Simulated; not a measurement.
Input file:

```
basis:
  gaussian:
    orbitals: def2-TZVPD
crystal:
  periodic: [false, false, false]
  atoms:
    - {symbol: C, position_ang: [0.628900, 1.911306, 1.273963]}
    - {symbol: Ag, position_ang: [0.989734, 0.848693, -0.628073]}
    - {symbol: Br, position_ang: [-2.526487, 1.715922, 0.493572]}
    - {symbol: Si, position_ang: [-0.710484, 0.625411, 1.507199]}
    - {symbol: H, position_ang: [1.575220, 1.755663, 1.831942]}
    - {symbol: H, position_ang: [0.446694, 2.977606, 1.036963]}
output: {forces: true, orbitals: {seedname: orbitals}}
hamiltonian:
  xc: pbe0
```

Run with:

```sh
dft run input.yaml --threads 2 --pin off --max-ram 4350MiB --events-out events.jsonl --progress --plain --runs-dir runs
```

Geometry: BLYP-D3(BJ)/def2-SVP; core potentials replace the inner electrons of Ag.

Theory: isolated molecule in a Gaussian basis; Kohn-Sham density functional theory, functional PBE0.

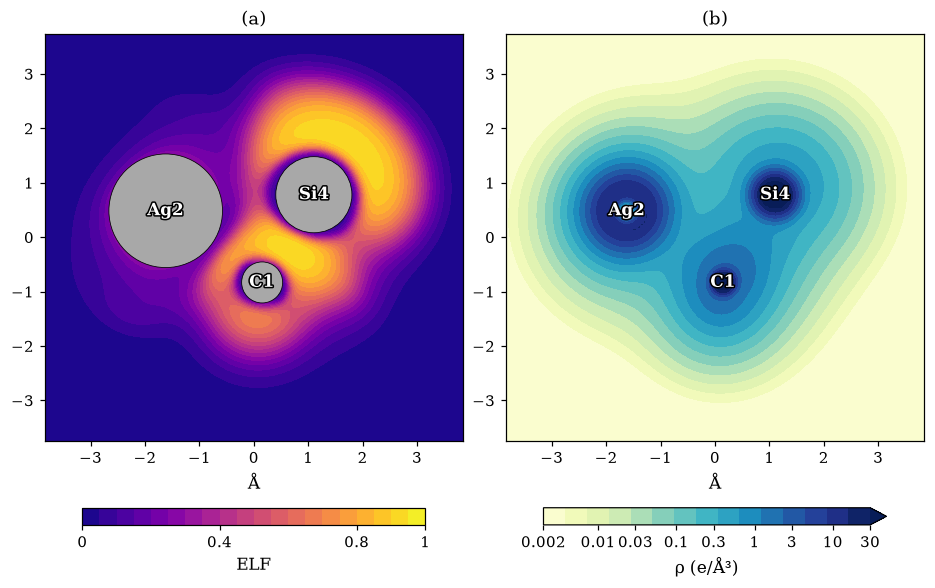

CH2AgBrSi. (a) electron localisation function; (b) electron density on the plane of atoms C1, Ag2 and Si4. Grey discs cover the atomic cores in the ELF map.

Q: Read the bonding off the picture.

A: The section cuts through C, Ag and Si sites.
C–Si (1.87 Å): the density is about 0.94 e/Å³ at the midpoint; the ELF peaks at about 0.95 between the atoms: localised, covalent bonding.
C–Ag (2.21 Å): the density is about 0.57 e/Å³ at the midpoint; the ELF peaks at about 0.75 in the valence shell of C, 0.7 Å from its nucleus, and is about 0.25 at the midpoint.
Si–Ag (2.74 Å): ρ at the midpoint is about 0.28 e/Å³; the ELF is about 0.30 at the midpoint.

The run behind this (6 atoms in its input) took 9.3 s on 2 threads of Arm Neoverse V1. The host was shared, and the program was a development build.
